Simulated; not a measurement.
# Simulated STM of Cu(111)-(√3×√3)R30°-P, fcc site

Wanted: filled- and empty-state images of Cu(111)-(√3×√3)R30°-P, fcc site.

Main program and level: unnamed code; plane-wave DFT, LDA, built-in PAW, in the first sound run; inputs show where later runs differ.

## (1) The structure

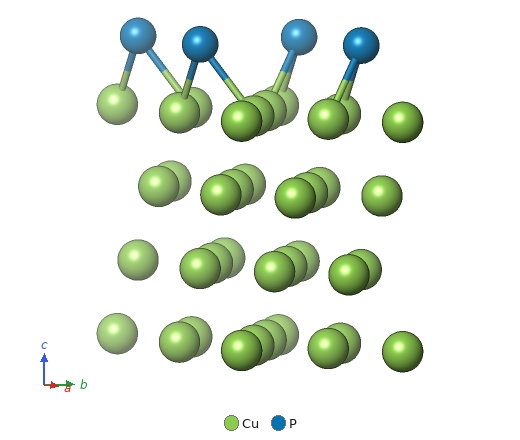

Start, viewed from the side, with the c axis up; copper green, phosphorus blue. 2×1×1 cells are drawn. Bonds to atoms that aren't drawn are left out. Some periodic images of atoms are drawn too.

The cell holds 13 atoms: 12 Cu and 1 P. Cell: a = 4.421 Å, b = 4.421 Å, c = 25.194 Å, α = 90.0°, β = 90.0°, γ = 60.0°. Vacuum lies along c.

## (2) Relaxation

The structure is relaxed first, because levels and dipoles at a surface follow the positions of the outer atoms.

Contents of input.yaml:

```yaml
crystal:
  lattice:
    - [4.4213289857, 0.0, 0.0]
    - [2.2106644929, 3.8289832201, 0.0]
    - [0.0, 0.0, 25.1939832337]
  atoms:
    - { symbol: Cu, position: [0.0, 0.0, 0.3373821409] }
    - { symbol: Cu, position: [0.33333333, 0.33333333, 0.3373821409] }
    - { symbol: Cu, position: [0.66666667, 0.66666667, 0.3373821409] }
    - { symbol: Cu, position: [0.0, 0.66666667, 0.42010961] }
    - { symbol: Cu, position: [0.33333333, 0.0, 0.42010961] }
    - { symbol: Cu, position: [0.66666667, 0.33333333, 0.42010961] }
    - { symbol: Cu, position: [0.0, 0.33333333, 0.5028370792] }
    - { symbol: Cu, position: [0.33333333, 0.66666667, 0.5028370792] }
    - { symbol: Cu, position: [0.66666667, 0.0, 0.5028370792] }
    - { symbol: Cu, position: [0.0, 0.0, 0.5855645484] }
    - { symbol: Cu, position: [0.33333333, 0.33333333, 0.5855645484] }
    - { symbol: Cu, position: [0.66666667, 0.66666667, 0.5855645484] }
    - { symbol: P, position: [0.3333333333, 1.0, 0.6626178591] }
kpoints:
  mp_grid: { grid: [7, 7, 1] }
hamiltonian:
  xc: lda
scf:
  occupations: { method: fermi_dirac, width: 0.1 }
  convergence: { dr2_threshold: 1.0e-08 }
efield:
  axis: 3
  dipole_correction: true
  ramp_position: 0.97
  ramp_width: 0.06
relax:
  f_tol: 0.015
  max_steps: 90
  constraints: [{ sites: [0, 1, 2, 3, 4, 5] }]
output:
  write_potential: true
  write_density: true
  volumetric_format: npy
```

The run is started by

```sh
$ dft run input.yaml --threads 4 --pin off --max-ram 6144MiB --backend cpu --events-out ev --progress --plain --runs-dir out
```

Numbers of over 12 decimals in the logs are rounded to 6 here.

The program printed:

```text
Engine: dft, x86_64-unknown-linux-gnu
Pseudopotentials: kind: paw
Pseudopotential: Cu, paw, valence charge 19, recommended cutoff 420 eV (normal), Cu.paw
Pseudopotential: P, paw, valence charge 5, recommended cutoff 420 eV (normal), P.paw
Functional definition: SPW92
  exchange = slater_x
  correlation = pw_c
Crystal: 13 atoms, lattice volume = 426.514 Å³
Basis set: ecut = 420 eV, 8395 PW (Γ)
Bands: 140, of which v1, the nominal top of the filled ones, is band 117 counted from 1 (116 counted from 0)
Symmetry: 6 space group operations
Space group: P31m (ITA 157), of the structure as read, at distance tolerance 7.5e-5 Å
k-points: 8 of 49 (time reversal used)
Non-local potential: Cu, projectors of the file, l = 0: 3, l = 1: 2, l = 2: 3, l = 3: 1
Non-local potential: P, projectors of the file, l = 0: 2, l = 1: 2, l = 2: 2
PAW form: soft (Blöchl's): semilocal exchange-correlation on the pseudo side does not see the compensation charge
PAW frozen core: Cu, regenerated for the run's functional, and the local potential with it (the file was generated under x = pbe(κ = 0.804, μ = 0.219515), c = pbe(β = 0.066725))
PAW frozen core: P, regenerated for the run's functional, and the local potential with it (the file was generated under x = pbe(κ = 0.804, μ = 0.219515), c = pbe(β = 0.066725))
PAW one-centre angular grid: Cu, 590 points (default); XC on 64 Gauss nodes
PAW one-centre angular grid: P, 110 points (default); XC on 64 Gauss nodes
Initial density: superposition of atomic densities (neutral atoms: chi_scale 0, normalization atom), corrected by the library's trained network
Initial wavefunctions: pseudopotential atomic-orbital guess
Functional: x = slater, c = lda
SCF iter   1: F=—  HF=-79390.176693 eV  |F-HF|=—  |Δ(HF+E_count)|=         —  Δρ=1.29e-2  dr2=1.61e0  ethr=1.77e-3  p=-0.077 e·Å  D=-3.28e-2 V/Å  ΔV_dip=0.83 eV  dr2_dipole=7.66e-1  V_vac-E_F(+/−)=5.79/4.97 eV  ⟨swp⟩=8.0  Hψ=4964  notcnv=0  defer=65
efield: sawtooth ramp at fractional position 0.9700 (set: `efield.ramp_position`, or a place that a band, a saddle search or an elastic batch's reference lends), width 0.0600; the density the first Hamiltonian is built on has a dipole p = -0.077 e·Å; the dipole correction subtracts the counter field D = -3.28e-2 V/Å, which shifts the + side's vacuum level by +0.83 eV against the − side's; the planar-averaged density in the ramp window peaks in size at 5.4e-5 e/Å³
preconditioner: auto → LDOS  [metal: Δε(μ)=0.015 eV  Ē_g=8.223 eV  σ=0.100 eV  W_gap=0.04  n_scr=108 (ndim 8)  ℏωp=21.0 eV  f_vac=0.582  D(μ)=6.47/eV (n_scr^D=18)  β→1.0]
SCF iter   2: F=—  HF=-79390.856783 eV  |F-HF|=—  |Δ(HF+E_count)|=   6.80e-1  Δρ=3.60e-2  dr2=3.00e0  ethr=6.91e-4  p=-0.036 e·Å  D=-1.55e-2 V/Å  ΔV_dip=0.39 eV  dr2_dipole=1.42e-2  V_vac-E_F(+/−)=5.63/5.24 eV  ⟨swp⟩=2.4  Hψ=2248  notcnv=0  defer=107
SCF iter   3: F=—  HF=-79390.365556 eV  |F-HF|=—  |Δ(HF+E_count)|=   4.91e-1  Δρ=2.20e-2  dr2=1.18e0  ethr=6.91e-4  p=-0.042 e·Å  D=-1.77e-2 V/Å  ΔV_dip=0.45 eV  dr2_dipole=2.84e-2  V_vac-E_F(+/−)=5.64/5.19 eV  ⟨swp⟩=2.4  Hψ=1837  notcnv=0  defer=107
SCF iter   4: F=—  HF=-79390.074504 eV  |F-HF|=—  |Δ(HF+E_count)|=   2.91e-1  Δρ=4.25e-3  dr2=4.81e-2  ethr=5.06e-4  p=-0.041 e·Å  D=-1.75e-2 V/Å  ΔV_dip=0.44 eV  dr2_dipole=2.74e-3  V_vac-E_F(+/−)=5.57/5.13 eV  ⟨swp⟩=2.1  Hψ=1607  notcnv=0  defer=107
SCF iter   5: F=—  HF=-79390.063425 eV  |F-HF|=—  |Δ(HF+E_count)|=   1.11e-2  Δρ=1.20e-3  dr2=7.59e-3  ethr=2.07e-5  p=-0.040 e·Å  D=-1.69e-2 V/Å  ΔV_dip=0.43 eV  dr2_dipole=1.54e-3  V_vac-E_F(+/−)=5.57/5.14 eV  ⟨swp⟩=3.0  Hψ=2429  notcnv=0  defer=107
SCF iter   6: F=—  HF=-79390.062575 eV  |F-HF|=—  |Δ(HF+E_count)|=   8.50e-4  Δρ=3.55e-4  dr2=8.04e-4  ethr=3.26e-6  p=-0.040 e·Å  D=-1.72e-2 V/Å  ΔV_dip=0.43 eV  dr2_dipole=5.21e-5  V_vac-E_F(+/−)=5.57/5.14 eV  ⟨swp⟩=2.0  Hψ=1446  notcnv=0  defer=107
SCF iter   7: F=—  HF=-79390.062583 eV  |F-HF|=—  |Δ(HF+E_count)|=   7.92e-6  Δρ=3.15e-4  dr2=4.11e-4  ethr=3.45e-7  p=-0.040 e·Å  D=-1.71e-2 V/Å  ΔV_dip=0.43 eV  dr2_dipole=2.05e-5  V_vac-E_F(+/−)=5.58/5.15 eV  ⟨swp⟩=2.0  Hψ=1527  notcnv=0  defer=107
SCF iter   8: F=—  HF=-79390.062534 eV  |F-HF|=—  |Δ(HF+E_count)|=   4.83e-5  Δρ=1.07e-4  dr2=4.99e-5  ethr=1.77e-7  p=-0.040 e·Å  D=-1.69e-2 V/Å  ΔV_dip=0.43 eV  dr2_dipole=4.52e-6  V_vac-E_F(+/−)=5.58/5.16 eV  ⟨swp⟩=2.0  Hψ=1513  notcnv=0  defer=107
SCF iter   9: F=—  HF=-79390.062519 eV  |F-HF|=—  |Δ(HF+E_count)|=   1.56e-5  Δρ=2.97e-5  dr2=8.24e-6  ethr=2.14e-8  p=-0.040 e·Å  D=-1.68e-2 V/Å  ΔV_dip=0.42 eV  dr2_dipole=9.96e-7  V_vac-E_F(+/−)=5.58/5.16 eV  ⟨swp⟩=2.1  Hψ=1560  notcnv=0  defer=107
SCF iter  10: F=—  HF=-79390.062911 eV  |F-HF|=—  |Δ(HF+E_count)|=   3.93e-4  Δρ=3.08e-5  dr2=4.98e-6  ethr=3.54e-9  p=-0.039 e·Å  D=-1.67e-2 V/Å  ΔV_dip=0.42 eV  dr2_dipole=9.82e-7  V_vac-E_F(+/−)=5.58/5.16 eV  ⟨swp⟩=2.0  Hψ=1546  notcnv=0  defer=107
SCF iter  11: F=—  HF=-79390.062913 eV  |F-HF|=—  |Δ(HF+E_count)|=   1.26e-6  Δρ=7.67e-6  dr2=2.80e-7  ethr=2.14e-9  p=-0.039 e·Å  D=-1.67e-2 V/Å  ΔV_dip=0.42 eV  dr2_dipole=3.47e-10  V_vac-E_F(+/−)=5.59/5.17 eV  ⟨swp⟩=2.1  Hψ=1453  notcnv=0  defer=107
SCF iter  12: F=—  HF=-79390.062913 eV  |F-HF|=—  |Δ(HF+E_count)|=   7.37e-8  Δρ=4.73e-6  dr2=8.93e-8  ethr=1.20e-10  p=-0.039 e·Å  D=-1.66e-2 V/Å  ΔV_dip=0.42 eV  dr2_dipole=1.40e-8  V_vac-E_F(+/−)=5.59/5.17 eV  ⟨swp⟩=2.8  Hψ=1837  notcnv=0  defer=107
SCF iter  13: F=—  HF=-79390.062913 eV  |F-HF|=—  |Δ(HF+E_count)|=   7.37e-8  Δρ=3.44e-6  dr2=3.84e-8  ethr=3.83e-11  p=-0.039 e·Å  D=-1.66e-2 V/Å  ΔV_dip=0.42 eV  dr2_dipole=2.96e-9  V_vac-E_F(+/−)=5.59/5.17 eV  ⟨swp⟩=2.0  Hψ=1511  notcnv=0  defer=107
SCF iter  14: F=-79390.062913 eV  HF=-79390.062913 eV  |F-HF|=3.27e-9  |Δ(HF+E_count)|=   8.64e-9  Δρ=1.55e-6  dr2=9.71e-9  ethr=4.29e-12  p=-0.039 e·Å  D=-1.66e-2 V/Å  ΔV_dip=0.42 eV  dr2_dipole=1.21e-9  V_vac-E_F(+/−)=5.59/5.17 eV  ⟨swp⟩=8.0  Hψ=7866  notcnv=0
SCF 1 converged in 14 iterations: F = -79390.062913 eV  dr2 = 9.71e-9
  greatest PAW one-centre occupation: 1.000 electrons in one spin orbital (limit 2), on the Cu atom at site 2 (counted from 0), in its partial waves of l = 0
relax step   1: F+E_penalty+E_count = -79390.06291283 eV  Δ(F+E_penalty+E_count) = +0.000e0 eV  max|allowed force component| = 2.968e0 eV/Å  Δτ_max = 0.0000 Å  (14 SCF iters, accepted)
Initial density: handed on by an earlier stage of this run
Initial wavefunctions: those handed on with the density
iter 1 solved again at ethr=5.77e-5 eV; its pass at ethr=3.10e-3 eV (dr2=1.34e-1 eV) is discarded
[...]
SCF iter   1: F=—  HF=-79390.882363 eV  |F-HF|=—  |Δ(HF+E_count)|=         —  Δρ=5.86e-4  dr2=7.10e-4  ethr=3.15e-6  p=-0.040 e·Å  D=-1.71e-2 V/Å  ΔV_dip=0.43 eV  dr2_dipole=7.94e-6  V_vac-E_F(+/−)=5.55/5.12 eV  ⟨swp⟩=3.0  Hψ=2518  notcnv=0  defer=114
efield: sawtooth ramp at fractional position 0.9700 (set: `efield.ramp_position`, or a place that a band, a saddle search or an elastic batch's reference lends), width 0.0600; the density the first Hamiltonian is built on has a dipole p = -0.040 e·Å; the dipole correction subtracts the counter field D = -1.71e-2 V/Å, which shifts the + side's vacuum level by +0.43 eV against the − side's; the planar-averaged density in the ramp window peaks in size at 6.7e-6 e/Å³
preconditioner: auto → LDOS  [metal: Δε(μ)=0.069 eV  Ē_g=8.598 eV  σ=0.100 eV  W_gap=0.17  n_scr=108 (ndim 8)  ℏωp=21.0 eV  f_vac=0.602  D(μ)=4.77/eV (n_scr^D=10)  β→1.0]
SCF iter   2: F=—  HF=-79390.882144 eV  |F-HF|=—  |Δ(HF+E_count)|=   2.19e-4  Δρ=2.88e-4  dr2=5.37e-4  ethr=3.05e-7  p=-0.041 e·Å  D=-1.73e-2 V/Å  ΔV_dip=0.44 eV  dr2_dipole=6.08e-5  V_vac-E_F(+/−)=5.56/5.12 eV  ⟨swp⟩=2.0  Hψ=2224  notcnv=0  defer=114
SCF iter   3: F=—  HF=-79390.882052 eV  |F-HF|=—  |Δ(HF+E_count)|=   9.22e-5  Δρ=2.30e-4  dr2=1.77e-4  ethr=2.30e-7  p=-0.041 e·Å  D=-1.72e-2 V/Å  ΔV_dip=0.43 eV  dr2_dipole=2.39e-5  V_vac-E_F(+/−)=5.56/5.12 eV  ⟨swp⟩=2.2  Hψ=1846  notcnv=0  defer=114
SCF iter   4: F=—  HF=-79390.882042 eV  |F-HF|=—  |Δ(HF+E_count)|=   1.01e-5  Δρ=8.75e-5  dr2=2.03e-5  ethr=7.58e-8  p=-0.041 e·Å  D=-1.73e-2 V/Å  ΔV_dip=0.43 eV  dr2_dipole=2.14e-7  V_vac-E_F(+/−)=5.56/5.12 eV  ⟨swp⟩=3.0  Hψ=2111  notcnv=0  defer=114
SCF iter   5: F=—  HF=-79390.882038 eV  |F-HF|=—  |Δ(HF+E_count)|=   3.98e-6  Δρ=3.44e-5  dr2=3.80e-6  ethr=8.69e-9  p=-0.041 e·Å  D=-1.73e-2 V/Å  ΔV_dip=0.44 eV  dr2_dipole=3.84e-8  V_vac-E_F(+/−)=5.56/5.12 eV  ⟨swp⟩=2.6  Hψ=1708  notcnv=0  defer=114
SCF iter   6: F=—  HF=-79390.882360 eV  |F-HF|=—  |Δ(HF+E_count)|=   3.22e-4  Δρ=1.43e-5  dr2=9.62e-7  ethr=1.63e-9  p=-0.041 e·Å  D=-1.73e-2 V/Å  ΔV_dip=0.44 eV  dr2_dipole=3.30e-9  V_vac-E_F(+/−)=5.56/5.12 eV  ⟨swp⟩=2.0  Hψ=1513  notcnv=0  defer=114
SCF iter   7: F=—  HF=-79390.882360 eV  |F-HF|=—  |Δ(HF+E_count)|=   1.20e-7  Δρ=8.41e-6  dr2=3.35e-7  ethr=4.13e-10  p=-0.041 e·Å  D=-1.73e-2 V/Å  ΔV_dip=0.43 eV  dr2_dipole=2.40e-9  V_vac-E_F(+/−)=5.56/5.12 eV  ⟨swp⟩=2.2  Hψ=1393  notcnv=0  defer=114
SCF iter   8: F=—  HF=-79390.882360 eV  |F-HF|=—  |Δ(HF+E_count)|=   1.30e-7  Δρ=3.33e-6  dr2=4.39e-8  ethr=1.44e-10  p=-0.041 e·Å  D=-1.73e-2 V/Å  ΔV_dip=0.43 eV  dr2_dipole=4.18e-10  V_vac-E_F(+/−)=5.56/5.12 eV  ⟨swp⟩=2.0  Hψ=1555  notcnv=0  defer=114
SCF iter   9: F=-79390.882360 eV  HF=-79390.882360 eV  |F-HF|=4.32e-8  |Δ(HF+E_count)|=   1.60e-8  Δρ=8.21e-7  dr2=3.56e-9  ethr=4.29e-12  p=-0.041 e·Å  D=-1.73e-2 V/Å  ΔV_dip=0.43 eV  dr2_dipole=1.94e-11  V_vac-E_F(+/−)=5.56/5.12 eV  ⟨swp⟩=8.1  Hψ=8034  notcnv=0
SCF 7 converged in 9 iterations: F = -79390.882360 eV  dr2 = 3.56e-9
  greatest PAW one-centre occupation: 1.000 electrons in one spin orbital (limit 2), on the Cu atom at site 1 (counted from 0), in its partial waves of l = 0
relax step   7: F+E_penalty+E_count = -79390.88236044 eV  Δ(F+E_penalty+E_count) = -4.956e-4 eV  max|allowed force component| = 1.560e-3 eV/Å  Δτ_max = 0.0105 Å  (9 SCF iters, accepted)
NSCF: frozen V_eff on 8 k-points
the band table was solved once a step of the walk had ended and its energy, with any forces and stress, was formed, with the checks that follow a solve (5540 applications of the Hamiltonian). They found nothing against the state; the energy, forces and stress were not computed again (output.eigenvalues in the input reference)
WARN: The output density's exchange-correlation potential varies sharply where the density is thin. Do not read a vacuum level from v_tot or v_xc, or from such a field of the output density. On a cell that repeats whose density bears no net charge and no dipole along the vacuum's axis use v_es (v_loc + v_h of the components); under efield.dipole_correction with no amplitude use v_es + v_field, which holds any externa [...]
SCF converged after 9 iterations
Free energy (F): -79390.882360 eV
Harris-Foulkes:  -79390.882360 eV  (|F-HF|=4.32e-8)
Internal energy: -79390.723262 eV  (E = F + TS)
E sigma→0 (E₀):  -79390.802811 eV
Entropy (-TS):   -0.159099 eV (-12.238 meV/atom)
Fermi energy:    2.415382 eV
Dipole field:    D = -0.017258 V/Å  (p = -0.040677 e·Å, saw-weighted, corrected)
Work function:   Φ+ = 5.5557 eV   Φ− = 5.1209 eV
Levels:          The Fermi level and band energies are counted from a zero that moves with the ramp; work functions are not
--- Per-component energies (eV) ---
  E_band       = -7577.902414
  E_kinetic    = 3677.237343
  E_local      = -608660.930766  (includes V_loc(G=0)·N_el)
  E_nonlocal   = 4764.851051
  E_hartree    = 299760.253233
  E_xc         = -1128.393440
  E_vxc        = -1444.984382  (∫ρ·V_xc dr)
  E_paw        = -19657.962964  (= ΣΔE_a)
  E_vpaw       = -5430.798735  (= ΣTr[D̂ρ^β])
  E_aug_tail   = 0.002554  (compensation charges beyond the density's cutoff)
  E_efield     = 0.000351  (sawtooth field / dipole correction)
  E_vefield    = -3.811952  (∫n·V_field dr)
  E_ewald      = 241848.706104
  E_core_change = 5.513272  (= ΣΔE_core)
  E_smearing   = -0.159099  (= −TS)
  E_closure    = 0.000000  (closes the sum)
  Σ components = -79390.882360   (vs F -79390.882360, Δ=0.00e0)
--- Forces (eV/Å), atoms counted from 1 ---
  atom   1  Cu     0.06175215    -0.00000000     0.48755039
  atom   2  Cu    -0.03087607    -0.05347893     0.48755039
  atom   3  Cu    -0.03087607     0.05347893     0.48755039
  atom   4  Cu    -0.00000000     0.00000000    -0.41679773
  atom   5  Cu    -0.00000000     0.00000000    -0.63145090
  atom   6  Cu    -0.00000000     0.00000000    -0.41679773
  atom   7  Cu     0.00002635    -0.00004564    -0.00078322
  atom   8  Cu     0.00002635     0.00004564    -0.00078322
  atom   9  Cu    -0.00005270     0.00000000    -0.00078322
  atom  10  Cu     0.00031509    -0.00000000     0.00155990
  atom  11  Cu    -0.00015754    -0.00027287     0.00155990
  atom  12  Cu    -0.00015754     0.00027287     0.00155990
  atom  13  P      0.00000000     0.00000000    -0.00035576
  max |Σ_I F_I| component: 4.21e-4 eV/Å
--- Band table (eV; the first three rows and the last of 8) ---
  k-point 0: bands = [... 113 lower, 2.3975, 2.4660, 2.4660, 4.6909, 5.5874, 5.6003, 5.6003, 5.9474, ... 19 higher]
  k-point 1: bands = [... 113 lower, 2.0613, 2.3896, 2.7029, 3.5041, 4.2127, 4.5206, 4.7363, 5.2910, ... 19 higher]
  k-point 2: bands = [... 113 lower, 1.7956, 2.0760, 2.2108, 2.8724, 3.0946, 3.5087, 3.7775, 4.1868, ... 19 higher]
  k-point 7: bands = [... 113 lower, 0.8838, 0.9086, 1.1241, 1.5690, 1.8095, 2.7693, 3.2799, 3.9850, ... 19 higher]
--- Relaxed structure (7 steps of the walk, 7 accepted, 0 SCFs on fresh bases) ---
  F+E_penalty+E_count = -79390.88236044 eV   max|allowed force component| = 1.560e-3 eV/Å
  atoms:
    - { symbol: Cu, position: [1.666666630917017e-9, 0, 0.337382] }
    - { symbol: Cu, position: [0.333333, 0.333333, 0.337382] }
    - { symbol: Cu, position: [0.666667, 0.666667, 0.337382] }
    - { symbol: Cu, position: [-1.1102230246251565e-16, 0.666667, 0.420110] }
    - { symbol: Cu, position: [0.333333, 0.0, 0.420110] }
    - { symbol: Cu, position: [0.666667, 0.333333, 0.420110] }
    - { symbol: Cu, position: [0.00251284, 0.330820, 0.498524] }
    - { symbol: Cu, position: [0.333333, 0.669180, 0.498524] }
    - { symbol: Cu, position: [0.664154, 9.684438203421137e-19, 0.498524] }
    - { symbol: Cu, position: [-0.022475, 2.1687976657172068e-18, 0.578088] }
    - { symbol: Cu, position: [0.333333, 0.355808, 0.578088] }
    - { symbol: Cu, position: [0.689141, 0.644192, 0.578088] }
    - { symbol: P, position: [0.333333, 1.000000, 0.637414] }
```

It took 72 s on 4 threads of Intel Xeon at 2.60GHz (Ice Lake), shared host; peak memory 1.6 GiB; 4.5 min of CPU time.

The steps of the relaxation:

```tsv
step	energy less that of the first step (eV)	largest force component (eV/Å)
1	0.0000	2.9678
2	-0.4513	2.0675
3	-0.6987	0.3268
4	-0.7990	0.2476
5	-0.8184	0.1256
6	-0.8190	0.0489
7	-0.8194	0.0016
```

Forces are held to the 6 operations that the run works with; a distortion that breaks them can't arise in this run.

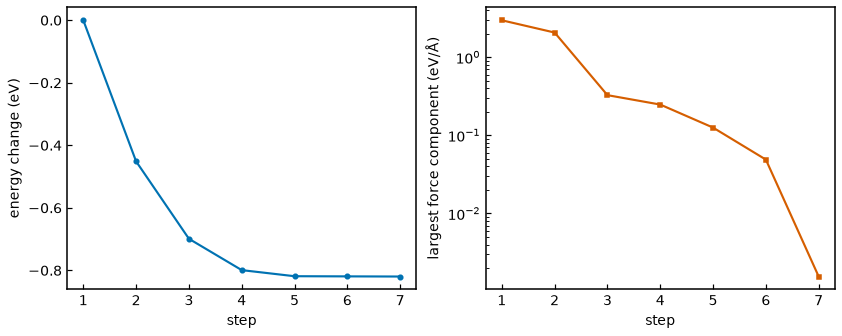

Energy and largest force along the relaxation.

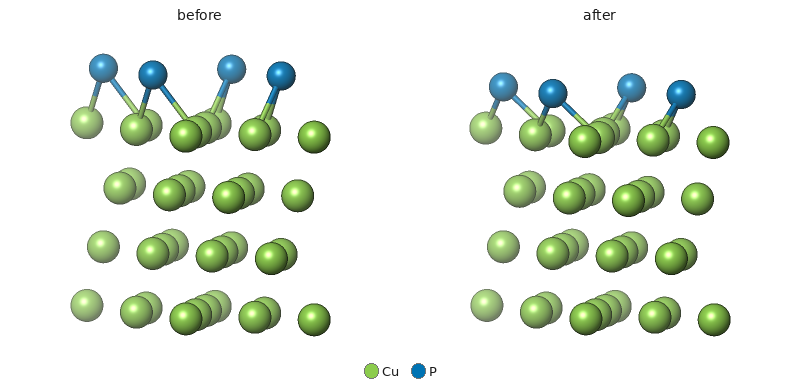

Before and after, at one scale. Bonds to atoms that aren't drawn are left out.

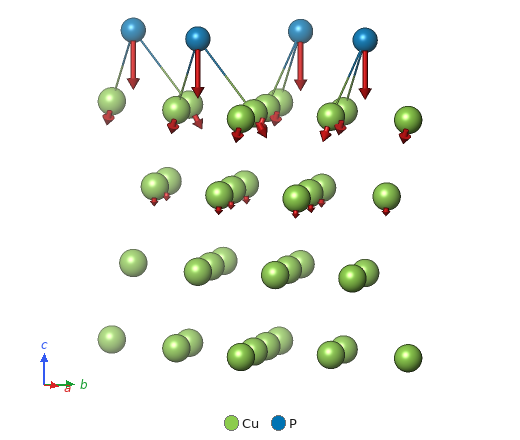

Displacements in the relaxation, exaggerated; the longest in the cell stands for 0.63 Å. Bonds to atoms that aren't drawn are left out. 2×1×1 cells are drawn. Some periodic images of atoms are drawn too.

The atoms that moved most (Å):

```tsv
atom	dx	dy	dz	length
P13	0.000	0.000	-0.635	0.635
Cu11	0.050	0.086	-0.188	0.213
Cu12	0.050	-0.086	-0.188	0.213
Cu10	-0.099	0.000	-0.188	0.213
Cu9	-0.011	0.000	-0.109	0.109
Cu8	0.006	0.010	-0.109	0.109
Cu7	0.006	-0.010	-0.109	0.109
```

Numbers from this step:

| Quantity | Value |
| --- | --- |
| energy at zero smearing | -79390.8028 eV |
| work function, upper face | 5.556 eV |
| work function, lower face | 5.121 eV |
| dipole along the normal | -0.04068 e·Å |
| step between the vacuum levels | 0.4348 eV |

The relaxation took 7 steps and lowered the energy by 0.82 eV; the largest force on the free atoms ends at 0.0016 eV/Å.

The work function of the upper face is 5.56 eV.

(Part 1 of 3 ends here.)

[Logs are printed without paths, hosts, clocks, repeated set-up lines and the standing remarks that a program may print on its own settings, such as how far it seeks lower states.]

[Hosts, paths, dates, database ids (printed as entryN), source tags and the programs' standing remarks are cut or masked in the printed files.]
